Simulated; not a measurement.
# FeNi/BN/FeNi, plane by plane

A film of BN between FeNi on both sides, with empty space beyond the electrodes. The atoms were relaxed with PBE.

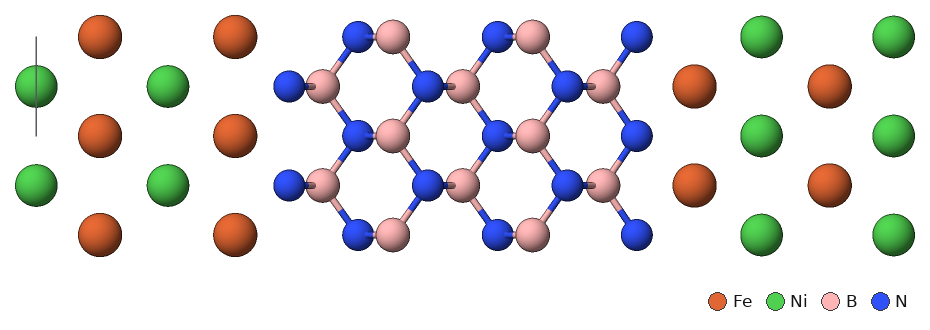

BN has the zinc-blende structure here. Left to right the picture shows four planes of FeNi, 11 planes that each hold B or N, and four planes of FeNi. From its first to its last plane the BN film measures 9.01 Å. Next to it the electrodes' nearest planes stand 1.40 Å away on the left and 1.50 Å on the right. To share one net in the plane, the materials are stretched (+) or compressed (−) along the interface: FeNi by +2.0 %.

| plane | atoms | distance to the next (Å) |
| --- | --- | --- |
| 1 | 1 Ni | 1.65 |
| 2 | 1 Fe | 1.76 |
| 3 | 1 Ni | 1.74 |
| 4 | 1 Fe | 1.40 |
| 5 | 1 N | 0.87 |
| 6 | 1 B | 0.92 |
| 7 | 1 N | 0.90 |
| 8 | 1 B | 0.91 |
| 9 | 1 N | 0.90 |
| 10 | 1 B | 0.91 |
| 11 | 1 N | 0.91 |
| 12 | 1 B | 0.90 |
| 13 | 1 N | 0.92 |
| 14 | 1 B | 0.87 |
| 15 | 1 N | 1.50 |
| 16 | 1 Fe | 1.74 |
| 17 | 1 Ni | 1.77 |
| 18 | 1 Fe | 1.66 |
| 19 | 1 Ni |  |

Run time: 7.8 min on 4 threads of Intel Xeon Platinum 8259CL at 2.50GHz (Skylake/Cascade Lake), shared host (relaxation of atoms, PBE, spin-polarised, Fe4Ni4B5N6, 19 atoms, k-mesh 10×10×1, cutoff 420 eV).
